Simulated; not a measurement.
YAl$_{2}$N$_{3}$: single-point calculation

System: YAl$_{2}$N$_{3}$ (P-3m1, 6 atoms in the cell).
Method: DFT, PBE, plane waves, PAW, no spin polarisation.

The structure was made by a generator, so it may or may not be a known phase.

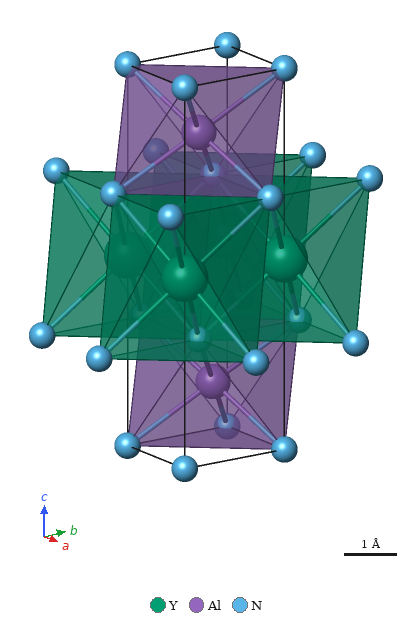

Fig. 1: The structure as given in the input (polyhedral view of the cell of the calculation, seen slightly off an axis; polyhedra are completed across the faces of the cell).

**The input**
```yaml
crystal:
  lattice:
    - [3.1072710278, 0.0, 0.0]
    - [-1.5536355139, 2.6909756465, 0.0]
    - [0.0, 0.0, 7.5562405045]
  atoms:
    - { symbol: "Y", position: [0.0, 0.0, 0.5] }
    - { symbol: Al, position: [0.6666666667, 0.3333333333, 0.8456302905] }
    - { symbol: Al, position: [0.3333333333, 0.6666666667, 0.1543697095] }
    - { symbol: "N", position: [0.3333333333, 0.6666666667, 0.6975004056] }
    - { symbol: "N", position: [0.6666666667, 0.3333333333, 0.3024995944] }
    - { symbol: "N", position: [0.0, 0.0, 0.0] }
basis:
  ecutwfc: 420
  precision: f64
kpoints:
  mp_grid: { grid: [12, 12, 4] }
hamiltonian:
  xc: pbe
scf:
  occupations: { method: methfessel_paxton, width: 0.15 }
  eigensolver: { kind: davidson }
output:
  forces: true
  eigenvalues: true
  stress: true
```

Machine: 1 thread of AMD EPYC (Zen 3), 32 GiB of memory available, shared host.

Launched with:
```bash
dft run input.yaml --threads 1 --pin off --max-ram 2560MiB --backend cpu --events-out ev --progress --plain --runs-dir out
```

**The program's output**
```
Engine: dft, x86_64-unknown-linux-gnu
Pseudopotentials: kind: paw
Pseudopotential: Y, paw, valence charge 11, recommended cutoff 420 eV (normal), Y.paw
Pseudopotential: Al, paw, valence charge 3, recommended cutoff 420 eV (normal), Al.paw
Pseudopotential: N, paw, valence charge 5, recommended cutoff 420 eV (normal), N.paw
Functional definition: PBE
  parameter kappa = 0.804
  parameter beta = 0.06672455060314922
  exchange = pbe_x(kappa = kappa, mu = beta*pi^2/3)
  correlation = pbe_c(beta = beta)
Crystal: 6 atoms, lattice volume = 63.182 Å³
Basis set: ecut = 420 eV, 1249 PW (Γ), exchange–correlation on 48×48×108 points (8 copies of the dense FFT grid, shifted against one another)
Bands: 22, of which v1, the nominal top of the filled ones, is band 16 counted from 1 (15 counted from 0)
Symmetry: 12 space group operations
Space group: P-3m1 (ITA 164), of the structure as read, at distance tolerance 4.0e-5 Å
k-points: 69 of 576
Non-local potential: Y, projectors of the file, l = 0: 3, l = 1: 2, l = 2: 2, l = 3: 1
Non-local potential: Al, projectors of the file, l = 0: 2, l = 1: 2, l = 2: 1
Non-local potential: N, projectors of the file, l = 0: 2, l = 1: 2, l = 2: 1
PAW form: soft (Blöchl's): semilocal exchange-correlation on the pseudo side does not see the compensation charge
PAW one-centre angular grid: Y, 590 points (default); XC on 64 Gauss nodes
PAW one-centre angular grid: Al, 110 points (default); XC on 64 Gauss nodes
PAW one-centre angular grid: N, 110 points (default); XC on 64 Gauss nodes
Initial density: superposition of atomic densities (neutral atoms: chi_scale 0, normalization atom), corrected by the library's trained network
Initial wavefunctions: pseudopotential atomic-orbital guess
Functional: x = pbe(κ = 0.804, μ = 0.2195149727645171), c = pbe(β = 0.06672455060314922)
SCF iter   1: F=—  HF=-6082.399642 eV  |F-HF|=—  |Δ(HF+E_count)|=         —  Δρ=3.69e-3  dr2=1.32e-2  ethr=1.77e-3  ⟨swp⟩=8.8  Hψ=7430  notcnv=0
preconditioner: auto → none  [insulator: Δε(μ)=0.600 eV  Ē_g=14.264 eV  σ=0.150 eV  W_gap=1.02  n_scr=10 (ndim 8)  ℏωp=25.6 eV  f_vac=0.000  D(μ)=-0.00/eV (n_scr^D=0)  ε∞_Penn≈4.2]
iter 2 solved again at ethr=1.79e-6 eV; its pass at ethr=4.14e-5 eV (dr2=5.73e-4 eV) is discarded
SCF iter   2: F=—  HF=-6082.398133 eV  |F-HF|=—  |Δ(HF+E_count)|=   1.51e-3  S|Δr|=    0.00e0  Δρ=1.14e-3  dr2=5.60e-4  ethr=1.79e-6  ⟨swp⟩=3.2  Hψ=6531  notcnv=0  defer=4
SCF iter   3: F=—  HF=-6082.398127 eV  |F-HF|=—  |Δ(HF+E_count)|=   6.04e-6  S|Δr|=    0.00e0  Δρ=4.74e-4  dr2=6.81e-5  ethr=1.75e-6  ⟨swp⟩=2.3  Hψ=2445  notcnv=0
automatic band count: iteration 3 solves 19 bands in place of 22: the levels show a gap, and the empty bands left out lie too high to hold charge; the band table lists the bands solved (type scf.n_extra_bands for more)
SCF iter   4: F=—  HF=-6082.398147 eV  |F-HF|=—  |Δ(HF+E_count)|=   2.00e-5  S|Δr|=    0.00e0  Δρ=9.35e-5  dr2=3.83e-6  ethr=2.13e-7  ⟨swp⟩=3.9  Hψ=3252  notcnv=0
SCF iter   5: F=—  HF=-6082.398148 eV  |F-HF|=—  |Δ(HF+E_count)|=   1.43e-6  S|Δr|=    0.00e0  Δρ=2.61e-5  dr2=2.68e-7  ethr=1.20e-8  ⟨swp⟩=3.3  Hψ=3232  notcnv=0
SCF iter   6: F=-6082.398149 eV  HF=-6082.398149 eV  |F-HF|=1.34e-8  |Δ(HF+E_count)|=   1.13e-7  S|Δr|=    0.00e0  Δρ=6.29e-6  dr2=2.16e-8  ethr=8.36e-10  ⟨swp⟩=3.9  Hψ=3252  notcnv=0
the search or the solves at the SCF's close seem to have found levels that the self-consistency loop had missed (the run counts 1). By its estimate they hold under 1e-12 electrons; where the run keeps them, the occupations were computed again with them
SCF 1 converged in 6 iterations: F = -6082.398149 eV  dr2 = 2.16e-8
  Residual-converged pass: ⟨swp⟩=3.0  Hψ=3468  notcnv=0  max |occ|·‖R‖ = 6.5e-6 eV (tolerance 6.7e-6 eV)  dr2=2.34e-8  dr2_onsite=1.15e-9  max |Δocc| = 7.5e-10
  greatest PAW one-centre occupation: 0.994 electrons in one spin orbital (limit 2), on the Y atom at site 0 (counted from 0), in its partial waves of l = 0
SCF converged after 6 iterations
Stability not checked: this state was not tested for a lower state beside it, because cold or Methfessel-Paxton smearing, or corrected tetrahedra, fill the levels in a way that the test cannot read (fill_not_monotonic; see scf.lower_state_search)
Free energy (F): -6082.398149 eV
Harris-Foulkes:  -6082.398149 eV  (|F-HF|=1.34e-8)
Internal energy: -6082.398168 eV  (E = F + TS)
E sigma→0 (E₀):  -6082.398154 eV
Entropy (-TS):   0.000020 eV (0.003 meV/atom)
Fermi energy:    12.024784 eV
Step filling:    the computed levels leave a gap of 0.6523 eV = 4.3 smearing widths at the electron count; against every level under it full and every level over it empty, smearing changes F+E_penalty+E_count by +1.91e-3 meV and its σ→0 estimate by -3.07e-3 meV
--- Per-component energies (eV) ---
  E_band       = 26.751227
  E_kinetic    = 758.724845
  E_local      = -1146.265201  (includes V_loc(G=0)·N_el)
  E_nonlocal   = 202.646466
  E_hartree    = 412.551518
  E_xc         = -440.707102
  E_vxc        = -496.633965  (∫ρ·V_xc dr)
  E_paw        = -4140.803210  (= ΣΔE_a)
  E_vpaw       = -116.826365  (= ΣTr[D̂ρ^β])
  E_aug_tail   = 0.000285  (compensation charges beyond the density's cutoff)
  E_ewald      = -1728.545769
  E_smearing   = 0.000020  (= −TS)
  E_closure    = 0.000000  (closes the sum)
  Σ components = -6082.398149   (vs F -6082.398149, Δ=0.00e0)
--- Forces (eV/Å), atoms counted from 1 ---
  atom   1  Y     -0.00000000     0.00000000     0.00000000
  atom   2  Al    -0.00000000     0.00000000    -0.00127320
  atom   3  Al     0.00000000    -0.00000000     0.00127320
  atom   4  N      0.00000000    -0.00000000     0.00118224
  atom   5  N     -0.00000000     0.00000000    -0.00118224
  atom   6  N      0.00000000     0.00000000     0.00000000
  max |Σ_I F_I| component: 9.25e-17 eV/Å
--- Stress (GPa, compression-positive) ---
       -0.000468       0.000000       0.000000
        0.000000      -0.000468       0.000000
        0.000000       0.000000       0.000770
  P = ⅓ Tr σ = -0.0001 GPa (-0.001 kbar)
--- Band table (eV; the first three rows and the last of 69) ---
  k-point 0: bands = ["-29.4634", "-10.0741", "-8.8199", "-8.8199", "-4.2116", "-1.8539", "-1.7401", "6.5214", "7.3151", "9.7646", "9.7646", "10.4157", "10.4157", "11.2024", "11.2024", "11.7189", "13.9481", "15.8458", "15.8458"]
  k-point 1: bands = ["-29.4634", "-10.0761", "-8.8199", "-8.8199", "-4.0813", "-2.5481", "-1.1188", "5.8988", "8.2535", "9.7215", "9.7215", "10.5460", "10.5460", "11.0276", "11.1032", "11.1032", "14.3681", "15.8739", "15.8739"]
  k-point 2: bands = ["-29.4634", "-10.0780", "-8.8199", "-8.8199", "-3.8913", "-2.9620", "-0.8351", "5.5514", "9.3779", "9.6856", "9.6856", "9.9593", "10.7507", "10.7507", "10.9217", "10.9217", "14.7610", "15.8982", "15.9020"]
  k-point 68: bands = ["-29.1597", "-10.1511", "-10.1511", "-9.3152", "-1.4910", "-1.2071", "-1.2071", "5.8252", "5.8252", "6.5809", "7.0456", "7.0456", "8.9651", "9.7050", "9.7050", "10.4347", "15.8313", "15.8313", "17.8829"]
```

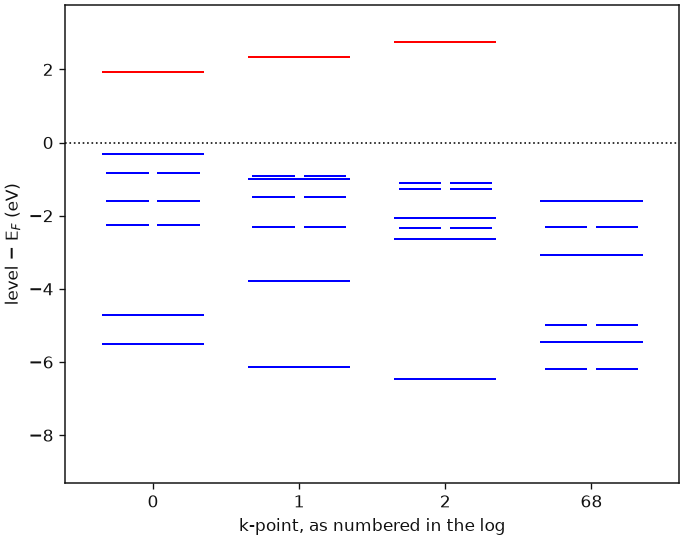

Fig. 2: Kohn–Sham levels near the Fermi level (dotted) at the few k-points that the log prints; levels within 0.02 eV of each other stand side by side. Among these points the highest filled and lowest empty levels are 2.23 eV apart; the gap on the full mesh, 0.65 eV, has an edge at a point that isn't printed.

**Key numbers**

- outcome: converged
- space group (tolerance 0.01 Å): P-3m1 (164)
- electrons treated: 32
- free energy: −6082.3981 eV
- Fermi energy: 12.025 eV
- gap on the k-point mesh: 0.65 eV
- pressure: 0.00 GPa
- largest force (length of the vector): 0.001 eV/Å
- wall time: 6.4 s
- peak memory: 0.41 GiB

**Notes**

Settings chosen away from the usual ones: scf.eigensolver.kind set to davidson; basis.precision set to f64; scf.occupations.method set to methfessel_paxton (from gaussian); scf.occupations.width set to 0.15 (from 0.02).
